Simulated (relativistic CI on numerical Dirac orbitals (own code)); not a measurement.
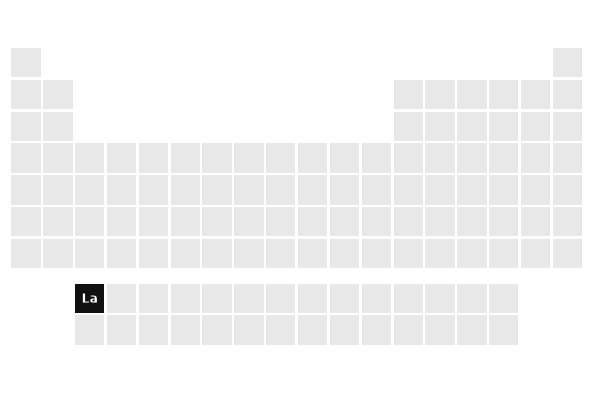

The place of lanthanum in the periodic table.

# Relativistic CI calculation, with input and output: La²⁺

La²⁺. Level asked for: Dirac-Coulomb-Breit CI, KLI orbitals optimised for each configuration, model QED (radiative potential, 1s self-energy scaled to tabulated hydrogen-like ionisation energies), numerical settings as typed (relativistic CI on numerical Dirac orbitals, in-house).

The input:
```
atom La  Z=57  charge=2  electrons=55
nucleus A=139  rms_radius_fm=4.8550
hamiltonian dirac-coulomb  breit=on  qed=on  c_scale=1
orbitals kli  potential=per-configuration
slater_scale 1
correlation none
mixing on
grid step=0.6 r_max=67.1
scf mixing=0.4 start=green max_iterations=51 tolerance=2e-08 node_fill=0.05
configurations
  [Xe] 5d
end
```

Launched within a batch (the task file carries these settings):
```bash
python <driver script> task.json out
```

The program writes its results to a structured record and prints no log; tables and figures of this report are taken from that record.

What the run reported:

| quantity | value |
| --- | --- |
| outcome | refused by the program |
| hardware | 1 CPU thread, shared host |

What went wrong:

One thing in this input was made wrong on purpose: grid. The program refused the input; the driver noted: the grid has 31 points, outside 40 to 4096.
